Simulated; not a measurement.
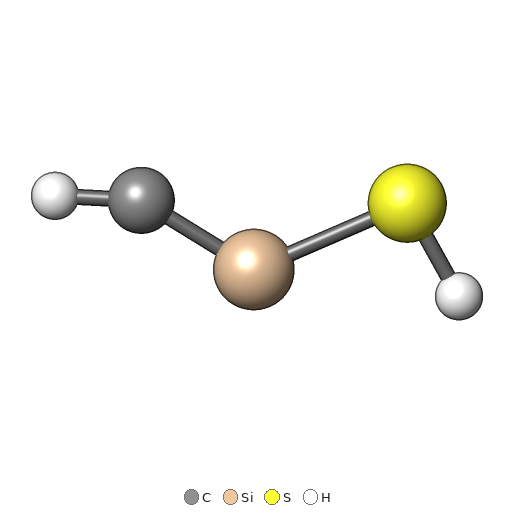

Computed geometry: PBE0-D4/def2-TZVP optimisation. No frequency run is at hand to confirm it as a minimum. Level of theory: RKS PBE0-D4/def2-TZVPP.

Give the HOMO energy (Kohn–Sham orbital) at this level.

−6.52 eV.

Give the HOMO–LUMO gap at this level.

3.17 eV.

The PBE0-D4/def2-TZVPP run behind this (5 atoms in its input) needed 2.7 s (wall time) on 2 threads of Intel Xeon at 2.5 GHz. The host was shared, and the program was a development build.
